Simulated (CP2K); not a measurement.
# ZnSiH3O (SMILES [SiH3][O][Zn]): MNDOD

What is the vertical ionisation energy of ZnSiH3O at MNDOD? 

The results are computed with CP2K 2026.2.

5 further runs of the same task are left out: 1 that didn't finish, 4 set aside as unsound or not needed.

## Step 1: The structure to begin with

ZnSiH3O: 6 atoms, total charge 0, spin state doublet. As SMILES, `[SiH3][O][Zn]`. Geometry: relaxed at PBE0-D4/def2-TZVP.

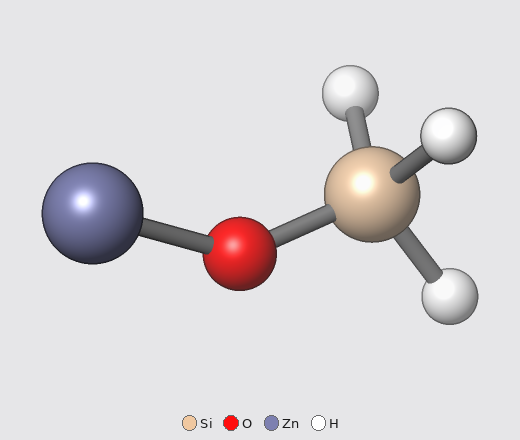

The structure, seen from a chosen angle (silicon light orange, oxygen red, zinc blue, hydrogen white).

## Step 2: The energy at MNDOD

The input, molecule.xyz:

```xyz
6

Si     0.155600     0.509800     0.020700
O      0.128100    -1.055700    -0.403800
Zn    -0.754100    -2.612600    -0.134500
H     -1.122100     1.204100    -0.319500
H      1.261400     1.202900    -0.696400
H      0.373300     0.687500     1.487400
```

The input, mol.inp:

```
&GLOBAL
  PROJECT_NAME mol
  RUN_TYPE ENERGY
  PRINT_LEVEL MEDIUM
&END GLOBAL

&FORCE_EVAL
  METHOD Quickstep
  &DFT
    CHARGE 0
    MULTIPLICITY 2
    UKS T
    &QS
      METHOD MNDOD
      EPS_DEFAULT 1.0E-10
      &SE
        &COULOMB
          CUTOFF [angstrom] 50
          RC_RANGE [angstrom] 0
        &END COULOMB
        &EXCHANGE
          CUTOFF [angstrom] 50
          RC_RANGE [angstrom] 0
        &END EXCHANGE
      &END SE
    &END QS
    # no periodic images
    &POISSON
      PERIODIC NONE
      POISSON_SOLVER ANALYTIC
    &END POISSON
    &SCF
      SCF_GUESS ATOMIC
      EPS_SCF 1.0E-07
      MAX_SCF 30
      &OT ON
        MINIMIZER DIIS
        PRECONDITIONER FULL_ALL
      &END OT
      &OUTER_SCF
        EPS_SCF 1.0E-07
        MAX_SCF 10
      &END OUTER_SCF
    &END SCF
    &PRINT
      &MOMENTS
        PERIODIC F
        REFERENCE COM
        MAX_MOMENT 1
      &END MOMENTS
      &MO_CUBES
        NLUMO 5
        NHOMO -1
        WRITE_CUBE F
      &END MO_CUBES
      &HIRSHFELD OFF
      &END HIRSHFELD
    &END PRINT
  &END DFT
  &SUBSYS
    # box in angstrom
    &CELL
      ABC [angstrom] 14.4 15.8 14.2
      PERIODIC NONE
    &END CELL
    &TOPOLOGY
      COORD_FILE_NAME molecule.xyz
      COORD_FILE_FORMAT XYZ
      &CENTER_COORDINATES
      &END CENTER_COORDINATES
    &END TOPOLOGY
  &END SUBSYS
&END FORCE_EVAL
```

Launch:

```console
$ OMP_NUM_THREADS=1 cp2k.psmp mol.inp > mol.out
```

What it wrote, cut to the lines that bear on the results:

```text
CP2K| version string:                                       CP2K version 2026.2
[...]
 GLOBAL| Method name                                                        CP2K
[...]
 GLOBAL| Run type                                                         ENERGY
[...]
                             - Atoms:                                          6
[...]
                             - Spherical basis functions:                     20
[...]
 Number of electrons:                                                          8
[...]
     1 OT DIIS     0.15E+00    0.0     0.15645013       -14.7380547742 -1.47E+01
[...]
    14 OT DIIS     0.15E+00    0.0     0.00000002       -17.6051111126 -1.55E-12
  *** SCF run converged in    14 steps ***
  Core-core repulsion energy [eV]:                            531.81684021517196
  Core Hamiltonian energy [eV]:                              -764.32123770993815
  Two-electron integral energy [eV]:                         -493.11007765504985
  Electronic energy [eV]:                                   -1010.87627653746313
  Total energy [eV]:                                         -479.05943632229099
  Atomic reference energy [eV]:                               478.29711936814232
  Heat of formation [kcal/mol]:                               -17.57944797702934
[...]
 SE_DIPOLE| Moment [Debye]          1.30347661       3.58369395      -0.03181629
 SE_DIPOLE| Derivative [a.u.]       0.00000000       0.00000000       0.00000000
 *** WARNING in qs_scf_post_se.F:140 :: Printing of MO cube files not ***
 *** implemented for Semi-Empirical method.                           ***
 ENERGY| Total FORCE_EVAL ( QS ) energy [hartree]            -17.605111112600277
[...]
```

It took 1.4 s on 1 thread of Arm Neoverse N1, shared host; peak memory 0.14 GiB.

## Step 3: The singlet cation at the same level

molecule.xyz is that of step 2.

The input, job.inp:

```
&GLOBAL
    PROJECT job
    RUN_TYPE ENERGY
    PRINT_LEVEL MEDIUM
&END GLOBAL
&FORCE_EVAL
    METHOD Quickstep
    &DFT
        CHARGE 1
        MULTIPLICITY 1
        ! Quickstep
        &QS
            METHOD MNDOD
            EPS_DEFAULT 1.0E-10
            &SE
                &COULOMB
                    CUTOFF [angstrom] 50
                    RC_RANGE [angstrom] 0
                &END COULOMB
                &EXCHANGE
                    CUTOFF [angstrom] 50
                    RC_RANGE [angstrom] 0
                &END EXCHANGE
            &END SE
        &END QS
        ! isolated system
        &POISSON
            PERIODIC NONE
            POISSON_SOLVER ANALYTIC
        &END POISSON
        ! SCF settings
        &SCF
            SCF_GUESS ATOMIC
            EPS_SCF 1.0E-07
            MAX_SCF 100
            &DIAGONALIZATION
                ALGORITHM STANDARD
            &END DIAGONALIZATION
            &MIXING
                METHOD DIRECT_P_MIXING
                ALPHA 0.4
            &END MIXING
        &END SCF
        &PRINT
            &MOMENTS
                PERIODIC F
                REFERENCE COM
                MAX_MOMENT 1
            &END MOMENTS
            &MO ON
                ENERGIES T
                OCCUPATION_NUMBERS T
                NDIGITS 6
                &EACH
                    QS_SCF 0
                &END EACH
                ADD_LAST NUMERIC
            &END MO
            &HIRSHFELD OFF
            &END HIRSHFELD
        &END PRINT
    &END DFT
    ! atoms, cell and kinds
    &SUBSYS
        ! box in angstrom
        &CELL
            ABC [angstrom] 14.4 15.8 14.2
            PERIODIC NONE
        &END CELL
        &TOPOLOGY
            COORD_FILE_NAME molecule.xyz
            COORD_FILE_FORMAT XYZ
            &CENTER_COORDINATES
            &END CENTER_COORDINATES
        &END TOPOLOGY
    &END SUBSYS
&END FORCE_EVAL
```

Launch:

```console
$ OMP_NUM_THREADS=1 cp2k.psmp job.inp > job.out
```

What it wrote, cut to the lines that bear on the results:

```text
CP2K| version string:                                       CP2K version 2026.2
[...]
 GLOBAL| Method name                                                        CP2K
[...]
 GLOBAL| Run type                                                         ENERGY
[...]
                             - Atoms:                                          6
[...]
                             - Spherical basis functions:                     20
[...]
 Number of electrons:                                                         14
[...]
     1 P_Mix/Diag. 0.40E+00    0.0     0.77135513       -13.8370413254 -1.38E+01
[...]
    23 DIIS/Diag.  0.40E-07    0.0     0.00000007       -17.2364667212 -3.20E-14
  *** SCF run converged in    23 steps ***
  Core-core repulsion energy [eV]:                            531.81684021517196
  Core Hamiltonian energy [eV]:                              -743.62852175897979
  Two-electron integral energy [eV]:                         -514.43286147418905
  Electronic energy [eV]:                                   -1000.84495249607426
  Total energy [eV]:                                         -469.02811228090235
  Atomic reference energy [eV]:                               478.29711936814232
  Heat of formation [kcal/mol]:                               213.74839822475445
[...]
 SE_DIPOLE| Moment [Debye]          3.21826014       8.50948280      -0.17268295
 SE_DIPOLE| Derivative [a.u.]       0.00000000       0.00000000       0.00000000
 ENERGY| Total FORCE_EVAL ( QS ) energy [hartree]            -17.236466721184229
[...]
```

Run time: 0.46 s. Hardware: 1 thread of Arm Neoverse N1, shared host; peak memory 0.13 GiB.

## Step 4: Results

Level: MNDOD.

| quantity | value |
| --- | --- |
| doublet ZnSiH3O: total energy | -17.60511 Eh |
| doublet ZnSiH3O: dipole moment | 3.81 D |
| doublet ZnSiH3O: heat of formation | -17.6 kcal/mol |
| singlet cation: total energy | -17.23647 Eh |
| singlet cation: HOMO energy | -16.01 eV |
| singlet cation: heat of formation | 213.7 kcal/mol |
| vertical ionisation energy (to the singlet cation) | 10.031 eV |

**Reading.** Removing an electron at fixed nuclei costs 10.03 eV (231 kcal/mol). Only the singlet of the ionised species was computed; a triplet could lie lower.
